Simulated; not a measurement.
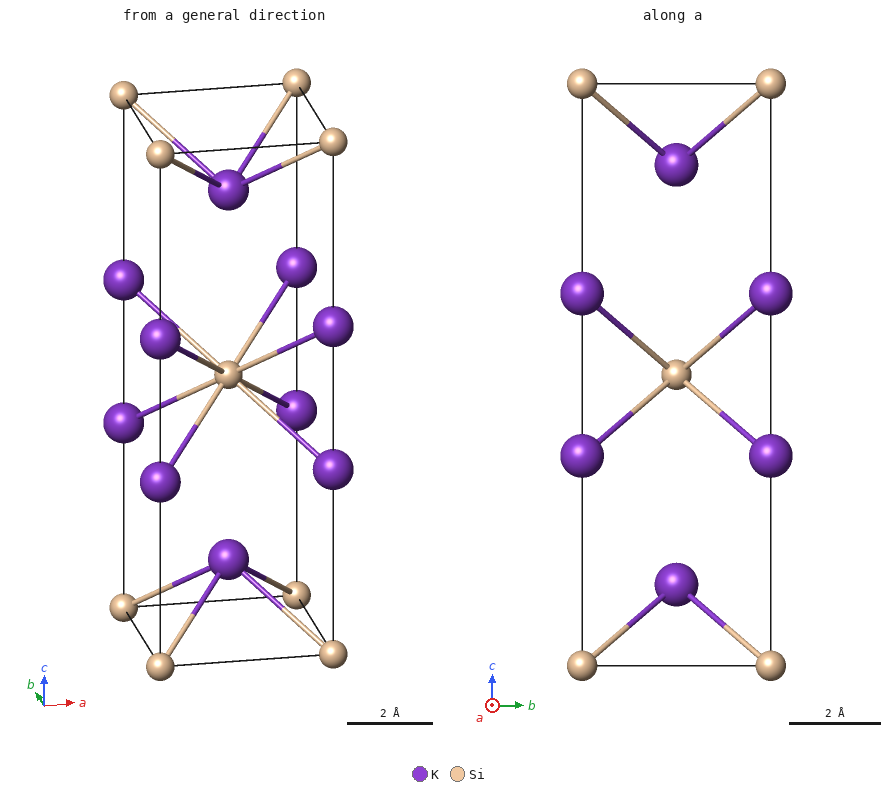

The figure gives a ball-and-stick picture of the atoms, viewed from a general direction and along the a axis. The wireframe shows the conventional unit cell.

Cell constants: a = 4.18 Å, b = 4.18 Å, c = 12.91 Å, α = 90.00°, β = 90.00°, γ = 90.00°.

Bonds shown: K–Si up to 4.08 Å (cut-off distances).

> Find the formula by counting the atoms in the cell.

K2Si. The cell holds 4 K, 2 Si, counting shared atoms by their share.

> Lattice type?

Body-centred tetragonal.

> What is the Hermann-Mauguin symbol of the space group?

I4/mmm (No. 139), with K on 4e and Si on 2a.

> What extended units do the bonds make?

The contacts within bonding distance build K2Si layers parallel to (001).

The structure was taken from a textbook structure type filled with these elements (whether it is the usual form wasn't checked). The structure drawn was relaxed with DFT PBE, scalar-relativistic, plane waves, PAW.

The PBE cell relaxation behind this (3 atoms in its input) took 73 s on one thread of Intel Xeon 6975P-C (Granite Rapids), with a peak memory of 0.83 GiB. The host was shared with other jobs. The program was a development build.
